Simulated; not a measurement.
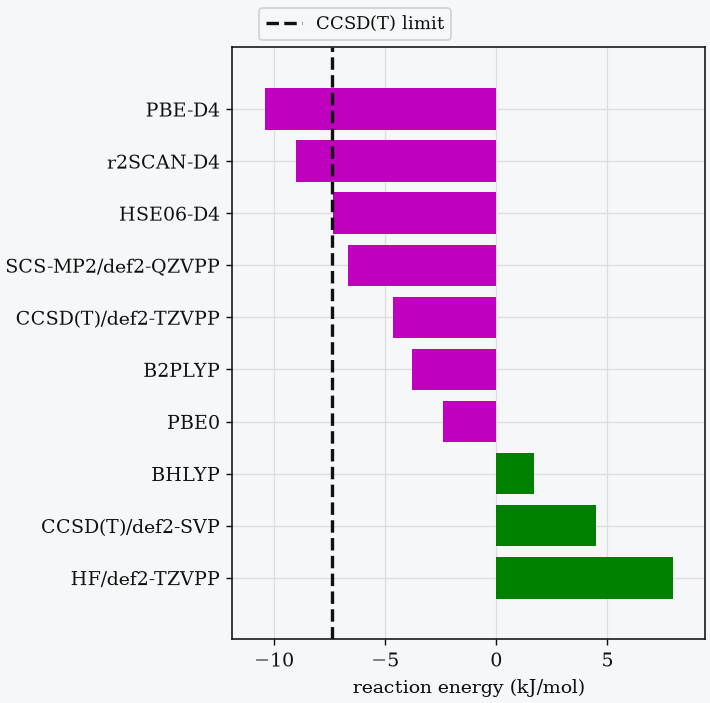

Electronic reaction energy of C₃H₈ (CCC) + C₂H₆S (CCS) → C₄H₁₀S (CCSCC) + CH₄ (C) (SMILES in brackets) at several levels (functionals in def2-TZVPP unless a basis is named), isolated molecules at PBE0-D4 triple-zeta geometries, minima by their frequencies, no zero-point or thermal terms. The line is frozen-core CCSD(T) at the basis limit (MP2 extrapolated from triple and quadruple zeta, plus CCSD(T) less MP2 in a smaller set). B2PLYP holds a correlation term that converges slowly with the basis, so part of the distance to the limit is basis error. No dispersion term is added to B2PLYP, PBE0 and BHLYP. The distance of SCS-MP2/def2-QZVPP, CCSD(T)/def2-TZVPP and CCSD(T)/def2-SVP to the limit includes basis error.

What do zero-point energy and temperature add?

Answer. Zero-point change −1.1 kJ/mol; at 298.15 K and 1 bar the CCSD(T) limit plus thermal terms gives an enthalpy of reaction of −5.9 and a free energy of 0.7 kJ/mol (harmonic PBE0-D4 modes, ideal gas).

Which level comes closest to the line (CCSD(T) limit), and which misses most?

Answer. Closest HSE06-D4 (−7.4 kJ/mol), against −7.4 kJ/mol; farthest HF/def2-TZVPP (7.9 kJ/mol).

Caveats: one conformer of each flexible molecule.
